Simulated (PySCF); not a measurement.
# CCSDT/STO-3G run of MgHCl (SMILES [MgH][Cl])

What is the vertical singlet–triplet gap of MgHCl at CCSDT/STO-3G? 

The results are computed with PySCF 2.14.0.

7 further runs of the same task are left out: 7 set aside as unsound or not needed.

### 1 The structure to begin with

MgHCl: 3 atoms, total charge 0, spin state singlet. As SMILES, `[MgH][Cl]`. Geometry: relaxed at PBE0-D4/def2-TZVP.

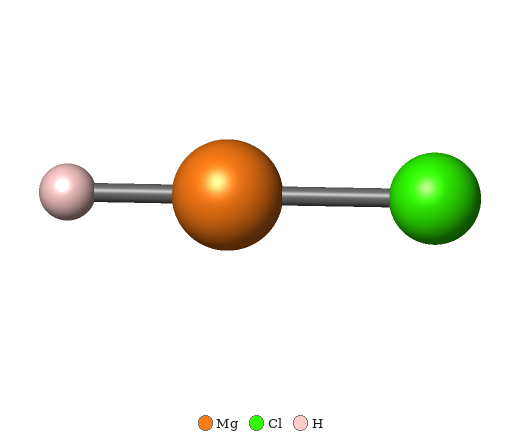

The structure, seen from a chosen angle (magnesium orange, chlorine green, hydrogen pink).

### 2 A single-point energy at CCSDT/STO-3G

Contents of start.xyz:

```xyz
3
ClHMg
Mg    -0.150000    -0.002000    -0.082600
Cl     1.766500    -0.265500     0.937500
H     -1.627500     0.202700    -0.868200
```

Contents of job.py:

```python
from pyscf import gto, cc

mol = gto.M(
    atom='start.xyz',
    charge=0,
    max_memory=1860,
    verbose=3,
    basis='sto-3g',
)

hf = mol.RHF()
hf.conv_tol = 1e-10
hf.kernel()
if not hf.converged:
    hf = hf.newton().run(hf.mo_coeff, hf.mo_occ)

mycc = cc.CCSDT(hf, frozen=6)
mycc.kernel()
etot = mycc.e_tot
print(f'total energy: {etot:.8f} hartree')
```

On the command line:

```console
$ OMP_NUM_THREADS=1 python job.py
```

The log of the run:

```text
converged SCF energy = -652.35893187147
_make_eris_incore_RCCSDT

WARN: A large `blksize` is being used, which may cause large memory consumption
      for storing contraction intermediates. If memory is sufficient, consider using
      `pyscf.cc.rccsdt_highm.RCCSDT` instead.

RCCSDT converged
E(RCCSDT) = -652.4060487660856   E_corr = -0.04711689461521403
E_corr(same-spin) = -0.00720425073955991
E_corr(oppo-spin) = -0.0399126438756541
total energy: -652.40604877 hartree
```

Run time: 1.6 s. Hardware: 1 thread of Arm Neoverse V1, shared host; peak memory 0.12 GiB.

### 3 The triplet, same level

Contents of calc.py:

```python
from pyscf import gto, scf, cc

mol = gto.M(
    atom='''
Mg    -0.150000    -0.002000    -0.082600
Cl     1.766500    -0.265500     0.937500
H     -1.627500     0.202700    -0.868200
''',
    spin=2,
    basis='sto-3g',
    verbose=3,
    max_memory=1860,
)

mf = scf.UHF(mol)
mf.conv_tol = 1e-10
mf.kernel()
if not mf.converged:
    mf = mf.newton().run(mf.mo_coeff, mf.mo_occ)

mycc = cc.CCSDT(mf, frozen=6)
mycc.kernel()
etot = mycc.e_tot
print(f'total energy: {etot:.8f} hartree')
```

On the command line:

```console
$ OMP_NUM_THREADS=1 python calc.py
```

The log of the run:

```text
WARN: HOMO 0.127186346015627 >= LUMO -0.369720731787614

converged SCF energy = -652.096362066261  <S^2> = 2.000885  2S+1 = 3.0005899
_make_eris_incore_UCCSDT

WARN: A large `blksize_v_aaa` is being used, which may cause large memory consumption
      for storing contraction intermediates. If memory is sufficient, consider using
      `pyscf.cc.uccsdt_highm.UCCSDT` instead.

WARN: A large `blksize_v_aab` is being used, which may cause large memory consumption
      for storing contraction intermediates. If memory is sufficient, consider using
      `pyscf.cc.uccsdt_highm.UCCSDT` instead.

UCCSDT converged
E(UCCSDT) = -652.1250871036616   E_corr = -0.02872503740033466
E_corr(same-spin) = -0.00666709729029357
E_corr(oppo-spin) = -0.0220579401100411
total energy: -652.12508710 hartree
```

Run time: 2.5 s. Hardware: 1 thread of Arm Neoverse V1, shared host; peak memory 0.1 GiB.

### 4 What came out

Level: CCSDT/STO-3G, 6 core orbitals frozen.

| quantity | value |
| --- | --- |
| singlet: total energy | -652.40605 Eh |
| singlet: dipole moment (Hartree–Fock density) | 3.17 D |
| singlet: HOMO energy (Hartree–Fock orbitals) | -8.40 eV |
| singlet: LUMO energy (Hartree–Fock orbitals) | 9.31 eV |
| singlet: HOMO–LUMO gap (Hartree–Fock orbitals) | 17.71 eV |
| singlet: correlation energy (6 core orbitals frozen) | -47.1 mEh |
| singlet: T1 diagnostic | 0.008 |
| triplet: total energy | -652.12509 Eh |
| triplet: dipole moment (Hartree–Fock density) | 7.64 D |
| triplet: HOMO energy (Hartree–Fock orbitals) (highest over α and β) | -0.76 eV |
| triplet: LUMO energy (Hartree–Fock orbitals) (lowest over α and β) | 2.67 eV |
| triplet: correlation energy (6 core orbitals frozen) | -28.7 mEh |
| triplet: ⟨S²⟩ of the reference determinant | 2.001 |
| triplet: T1 diagnostic | 0.017 |
| vertical energy of the triplet above the singlet | 7.645 eV |

In words: At this shape the triplet lies 7.65 eV (738 kJ/mol) above the singlet. In a minimal basis such a difference can be off by several eV, whatever the method.
